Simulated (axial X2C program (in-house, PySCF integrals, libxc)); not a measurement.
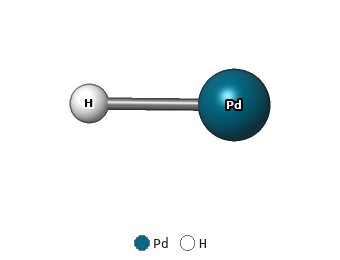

*The molecule at the reference distance of 1.536 Å.*

**Relativistic diatomic calculation for PdH**

PdH, single determinant with M_S = 1/2 and |Λ| = 2 (not the lowest found). Computed at this level: PBE0, spin-free X2C-1e, Pd dyall-cv3z, H dyall-v3z (cores contracted) (axial X2C program (in-house, PySCF integrals, libxc)).

### Summary

- outcome: converged
- bond length rₑ: 1.601 Å
- ωₑ: 1834 cm⁻¹
- energy at the minimum: −5045.56590 hartree
- depth below the fragments: 1.39 eV
- largest ⟨S²⟩ along the curve: 0.75
- hardware: 1 thread of INTEL XEON PLATINUM @ 2.30GHz (Emerald Rapids), 24 GiB of memory available, shared host
- wall time: 4.4 s
- peak memory: 0.66 GiB

### Remarks

Caveats: 9 of the 10 points asked for were kept.

### Input
```
{"zs": [46, 1], "q": 0, "bas": ["dyall-cv3z", "dyall-v3z"], "levels": ["PBE0", "HF", "TPSS"], "cc": true, "r0": 1.52, "thr": -2.0, "nmax": 90, "npts": 10, "nst": 2, "ntry": 6}
```

The line is the task of a batch: nuclear charges, charge, bases, the levels to run, a first guess of the distance and further settings. This report covers PBE0 without spin-orbit coupling. The log is that of the reference distance 1.536 Å.

The run was one of a batch that the task file lists, launched with:
```bash
python <driver script> task.json out
```

### The program's output
```
spin-free X2C-1e  PBE0
basis functions 167  fitting functions 767  grid points 5071
iter        total energy     max residual
   1      -5045.143510316     3.57e+00
   2      -5045.563069600     3.27e-02
   3      -5045.564606661     3.13e-02
   4      -5045.564840275     2.71e-03
   5      -5045.564846427     2.29e-03
   6      -5045.564857273     5.23e-04
   7      -5045.564857537     1.02e-04
   8      -5045.564857585     3.48e-05
   9      -5045.564857587     5.52e-06
converged
one-electron -6987.27720803  Coulomb 2071.12651885  exact exchange -35.75480441  xc functional -109.50711900  nuclear repulsion 15.84775501
```

### The points of the curve

```tsv
R (Å)	E (hartree)	dipole (D; origin at the first atom, positive when the second is positive)	highest filled (eV)	lowest empty (eV)
1.336	−5045.541611	−2.27	−6.23	−4.85
1.398	−5045.553032	−2.39	−6.25	−4.77
1.444	−5045.558774	−2.46	−6.27	−4.72
1.490	−5045.562605	−2.54	−6.30	−4.67
1.536	−5045.564858	−2.61	−6.32	−4.64
1.590	−5045.565874	−2.69	−6.34	−4.60
1.643	−5045.565507	−2.77	−6.36	−4.57
1.713	−5045.563478	−2.87	−6.39	−4.55
1.797	−5045.559272	−2.98	−6.43	−4.53
```

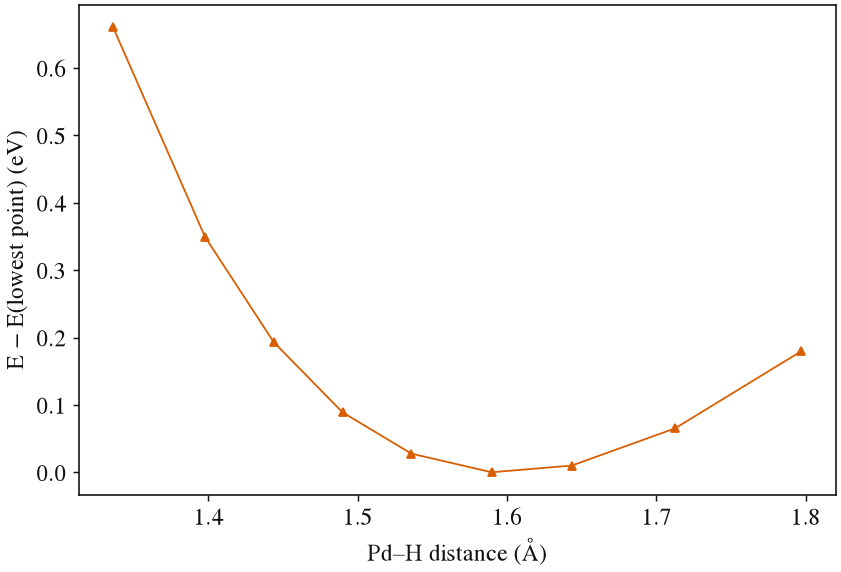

*Energy at 9 bond lengths, for one set of occupations held fixed; the line joins the points.*

A polynomial of degree 6 through 8 points gives rₑ = 1.601 Å, ωₑ = 1834 cm⁻¹, ωₑxₑ = 32 cm⁻¹ and Bₑ = 6.592 cm⁻¹. The minimum lies 1.39 eV below Pd + H, each computed as one determinant at the same level.

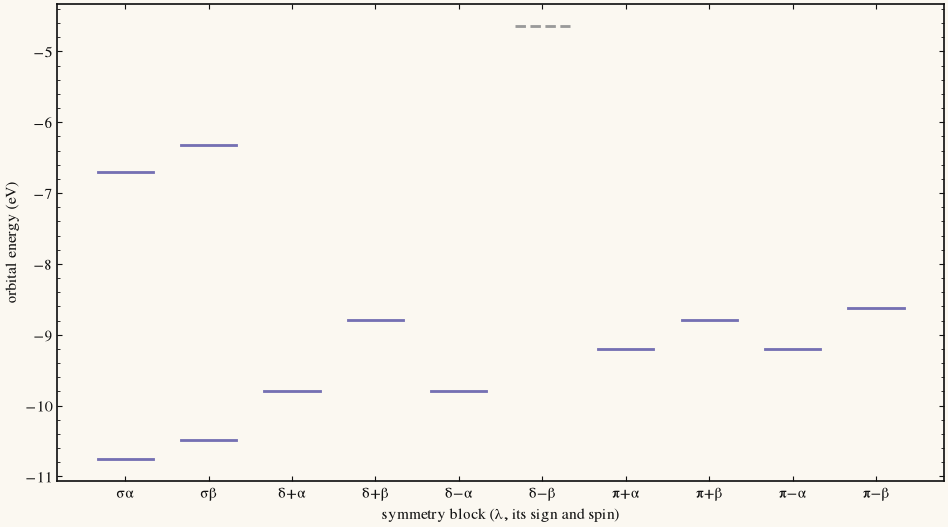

*Orbital energies near the frontier at 1.54 Å, filled (solid) and empty (dashed); a label such as π−α means λ = −1 and α spin.*

The highest filled orbital (σβ; 42 % Pd s, 28 % Pd d) lies at −6.32 eV, the lowest empty one (δ−β; 100 % Pd d) at −4.64 eV.
